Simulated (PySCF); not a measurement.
**CBrF3···PH3: density, localisation and related maps**

Input

```
{"job": {"kind": "inter", "xc": "wB97M-D3(BJ)", "basis": "def2-SVPD", "pairs": false}, "charge": 0, "multiplicity": 1, "parts": [{"atoms": "0-4", "charge": 0, "multiplicity": 1}, {"atoms": "5-8", "charge": 0, "multiplicity": 1}]}
F     -0.240025    -0.898270    -0.917428
C      0.017577    -0.076180     0.085316
F     -0.472387    -0.594779     1.197539
F     -0.580739     1.079154    -0.145120
Br     1.920206     0.184454     0.253721
P     -3.421865    -0.249489    -2.866392
H     -3.616352     1.149591    -3.072638
H     -3.248555    -0.100217    -1.457356
H     -2.021595    -0.176698    -3.131755
```

Command:

```sh
OMP_NUM_THREADS=1 python cluster_run.py task.json out
```

Geometry: PBE0-D3(BJ)/def2-SVPD.

Computed with wB97M-D3(BJ)/def2-SVPD, SCF density, gas phase (PySCF).

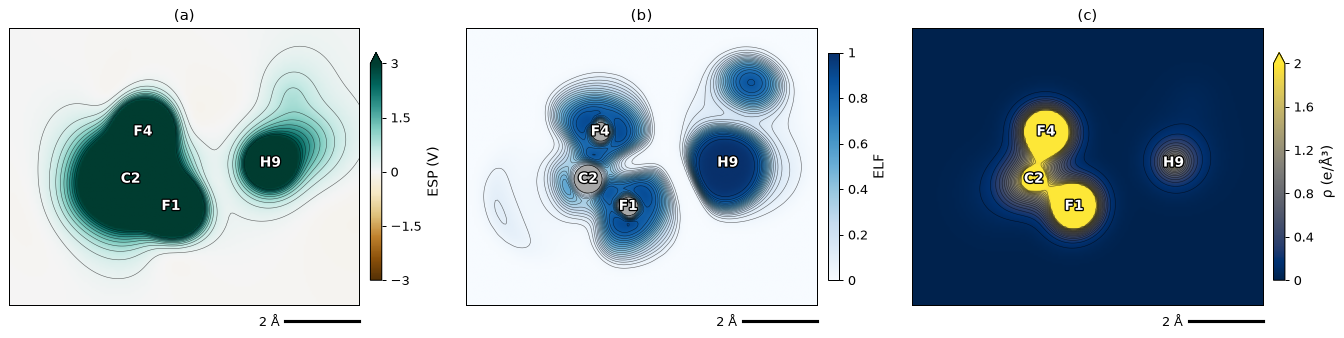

Figure 1. (a) electrostatic potential; (b) electron localisation function; (c) electron density on the plane of atoms F1, C2 and F4. Grey discs cover the atomic cores in the ELF map.

Question: Describe what can be read from this map.

Answer: Atoms in the plane: F, C and H.
C–F (1.32 Å): the density is about 2.5 e/Å³ at the midpoint; the ELF peaks at about 0.85 between the atoms: a polar covalent bond.
The ELF also peaks beside F1, away from the bonds: lone-pair regions.
The potential has no marked negative region in this plane.

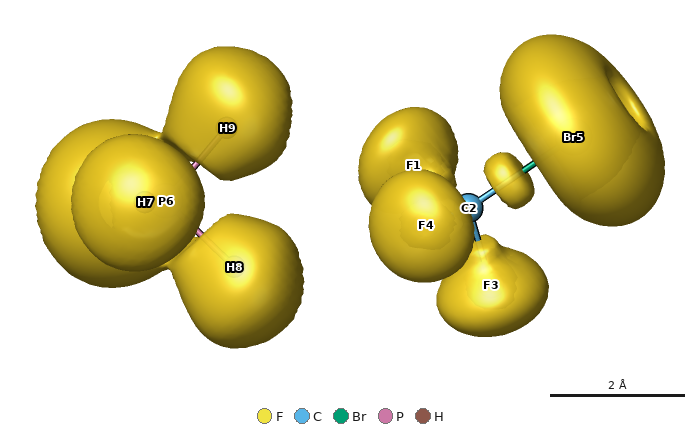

Figure 2. Isosurface of the electron localisation function at 0.75 (yellow), seen across its widest extent. Core shells and regions of very low density are left out.

Question: What do the ELF domains correspond to?

Answer: The surface consists of one region between bonded Br–C atoms (shared pairs), three regions on F in which the atom's valence shell and bonds are merged, one ring or bowl of non-bonding electrons around Br and one joined region spread over several atoms (H, P), in which their bonds and any lone pairs are merged. Profiles from the grid: C–Br (1.93 Å): the ELF peaks at about 0.95 between the atoms (a covalent bond).

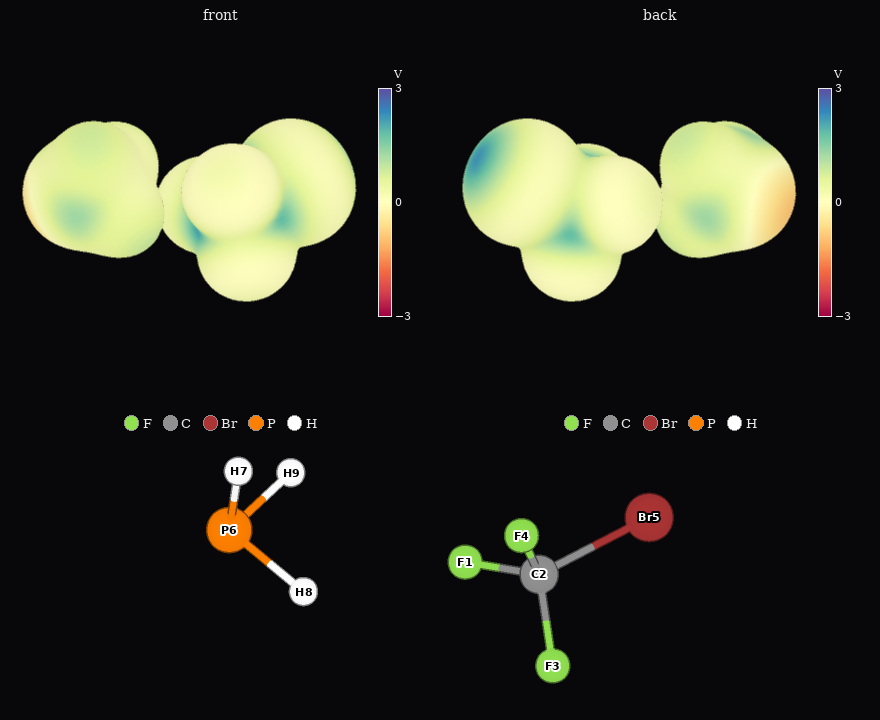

Figure 3. The electrostatic potential painted on the density surface at 0.004 e/bohr³, seen from the front and from behind; the colour scale runs from red (negative) to blue (positive). The bare structure is drawn below in the same view.

Question: Describe the electrostatic potential map.

Answer: The most negative region (about −0.8 V) lies over P6, the most positive (about +2.1 V) over Br5. Br5 shows a σ-hole: about +2.1 V at the tip opposite its bond, against about +0.1 V on its flanks.

Question: How polar is the complex by this calculation?

Answer: Its dipole moment is 1.05 D.

Time and hardware: the PySCF run behind this (9 atoms in its input) took 32 s of wall time on one thread of Intel Xeon 6975P-C, with a peak memory of 0.8 GiB. The host was shared with other jobs.
